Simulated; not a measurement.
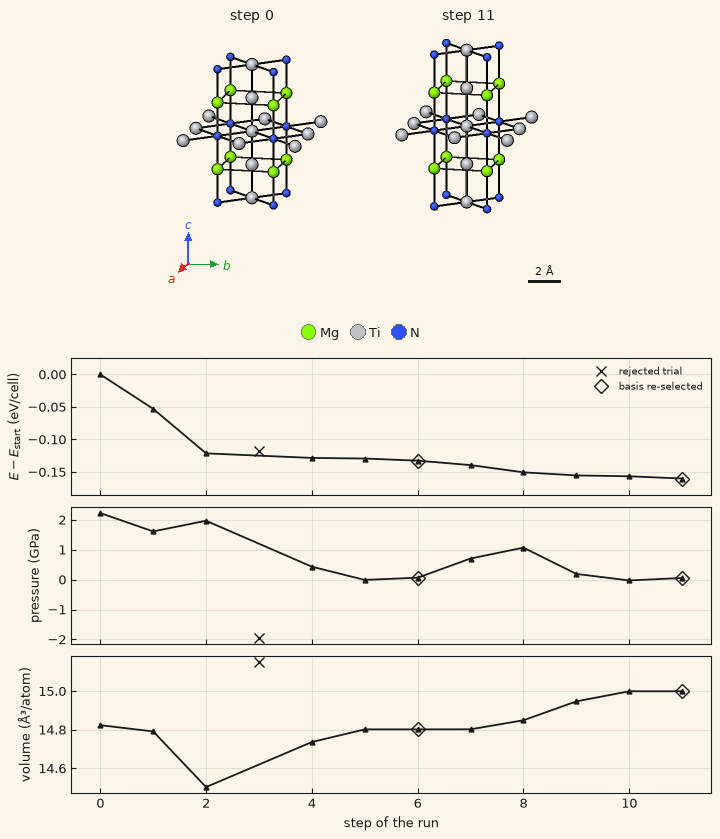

First and last geometry of a relaxation of a crystal of MgTi$_{2}$N (a generated structure, set up in P4/mmm) (coarse preliminary run), with the history of the run. The picture is a ball-and-stick view of the cell of the calculation, seen slightly off an axis.

Computed with DFT PBE, scalar-relativistic, plane waves, PAW. Set-up: plane-wave cutoff 420 eV; k-point mesh 6 × 6 × 4; occupations gaussian; smearing width 0.1 eV; collinear spin; cell and atoms relaxed; force threshold 0.04 eV/Å; at most 70 steps.

### Read the history and describe the run.

It converged. No atom moves by more than 0.005 Å relative to the cell. The drawn cell changes as follows: a = b 3.680 → 3.469 Å (−5.7 %), c 4.378 → 4.986 Å (+13.9 %); the volume changes by +1.2 %. Some distances before and after: Mg–N 2.189 → 2.493 Å, Ti–Ti 2.189 → 2.493 Å, Mg–Ti 2.602 → 2.453 Å, N–Ti 2.602 → 2.453 Å. The space group stays P4/mmm (No. 123). The energy falls by 0.160 eV per cell of the calculation in 8 accepted moves (11 points after the start). All forces vanish by symmetry, so only the cell relaxes. The pressure goes from 2.23 to 0.05 GPa. The line search rejected the trial step at point 3 of the run. The SCF was repeated twice at an unchanged geometry on a basis and grid sized afresh for the cell, which shifted the energy by 3.4 meV per cell of the calculation at most. The program noted that the starting moments weren't kept. The run may lie on a higher electronic state than the lowest, so the end point isn't shown to be the ground-state structure.

Time and hardware: the PBE cell relaxation behind this (4 atoms in its input) took 2 min on one thread of Arm Neoverse V1, with a peak memory of 0.38 GiB. The command was `dft run input.yaml --threads 1 --pin off --max-ram 2560MiB --backend cpu --events-out ev --progress --plain --runs-dir out`. The host was shared, and the program was a development build.
